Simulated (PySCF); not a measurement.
```xyz
2
charge 0, multiplicity 1
O     0.8711   -0.0794    0.0065
Zn   -0.8214   -0.0083   -0.0287
```

Work out the structure from the coordinates.

The molecule is ZnO. Its SMILES string is `[O]=[Zn]`. This geometry has C∞v symmetry.

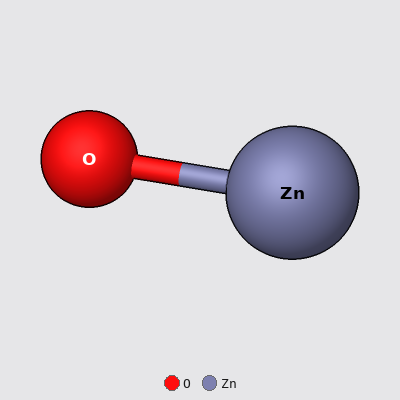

Simulated data, not a measurement (program: PySCF).

Time and hardware: the TDDFT PBE0/aug-cc-pVDZ run behind this (2 atoms in its input) took 2.4 s (wall time) on one thread of Arm Neoverse V1, with a peak memory of 0.3 GiB. The host was shared with other jobs, which can slow a run.
